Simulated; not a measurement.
# Ba(110) slab, 5 layers: heat capacity C_V against temperature, fitted and tested on a withheld row

System: Ba(110) slab, 5 layers, 5 Ba in the cell. Cell as run: a = 4.127, b = 4.127, c = 52.197 Å, angles 90.0, 90.0, 67.8°, 5 atoms. From the study “Ba(110) slab, 5 layers: phonons and vibrational spectra”.

Method: DFT LDA, scalar-relativistic, plane waves, PAW. Settings shared by all rows: cutoff 420 eV, 8×8×1 k-mesh, 2×2×1 q-mesh, Methfessel-Paxton occupations, smearing width 0.15 eV. Values taken over the cell's volume include its vacuum. The program's warnings: symmetry narrowed by fft grid and vibrations at or below zero. The q mesh stands for a supercell only 8.3 Å across, so branches between the solved wavevectors are rough. In a sheet or slab the interpolated bending branch near Γ is rough, since the rotational sum rule isn't imposed. An optical mode within 15 cm⁻¹ of zero is at the mercy of small errors in the force constants, and even its sign is uncertain. Spin-orbit coupling is left out, which can matter for the heavy elements here. The starting cell was built on a prototype and not taken from a measurement. These are harmonic frequencies at zero temperature: anharmonic shifts, linewidths and thermal expansion are left out.

Harmonic thermodynamic functions per atom, from the density of states. Interpolated from a 2×2×1 q mesh, rough between the solved points.

Results; the value marked ? is withheld:

```
temperature (K)  heat capacity C_V (J/mol-atom/K)
              0                              0.00
            100                             23.64
            200                             24.58
            300                                 ?
            400                             24.83
            500                             24.86
            600                             24.87
            700                             24.88
            800                             24.89
            900                             24.89
           1000                             24.90
```

**Question.** Fit the rows given and predict the heat capacity C_V at temperature = 300 K.

**Law.** At high temperature the harmonic heat capacity approaches 3R as C_V = 3R (1 − Θ²/20T² + b/T⁴), a parabola in 1/T², with Θ the second-moment Debye temperature. Only rows above 0.85 × 3R are used. In symbols, C_V = c0 + c1 w + c2 w², w = 10⁴/T², with heat capacity C_V in J/mol-atom/K.

**Fit.** Least squares on 9 rows gives c0 = 24.91, c1 = -1.3321 and c2 = 0.062084.

```
temperature (K)         w  computed     fit  computed − fit
            100         1     23.64  23.640           0.000
            200      0.25     24.58  24.581          -0.001
            400    0.0625     24.83  24.827           0.003
            500      0.04     24.86  24.857           0.003
            600  0.027778     24.87  24.873          -0.003
            700  0.020408     24.88  24.883          -0.003
            800  0.015625     24.89  24.889           0.001
            900  0.012346     24.89  24.894          -0.004
           1000      0.01     24.90  24.897           0.003
```

The intercept, 24.91, stands against 3R = 24.94 J/(mol K). From the linear term, Θ = √(−20 × 10⁴ c1 / c0) = 103 K.

**Prediction.** At temperature = 300 K, w = 0.11111, so the law predicts 24.763 J/mol-atom/K. The computed value is 24.76 J/mol-atom/K, within one unit of its last digit of the prediction. The row lies between fitted rows, so this is an interpolation. The miss is of the size of the rounding of the printed values.

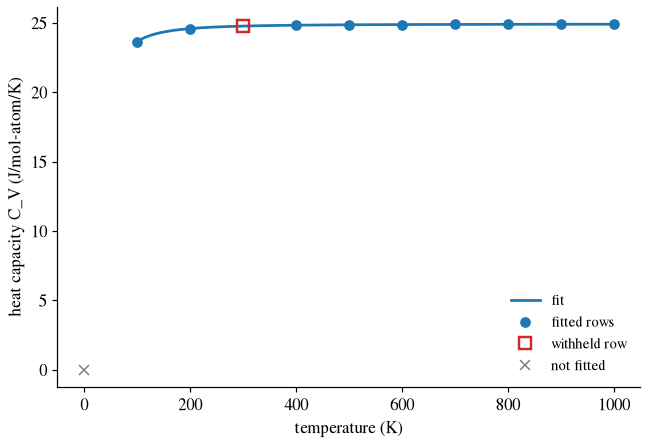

The rows, the fitted law and the withheld row.

The run (DFPT phonons, LDA, Ba, 5 atoms, k-mesh 8×8×1, cutoff 420 eV, q-mesh 2×2×1) took 9.5 min on 8 threads of Arm Neoverse V2, shared host.

[Logs are printed without paths, hosts, clocks, repeated set-up lines and the standing remarks that a program may print on its own settings, such as how far it seeks lower states.]

[Hosts, paths, dates, database ids (printed as entryN), source tags and the programs' standing remarks are cut or masked in the printed files.]
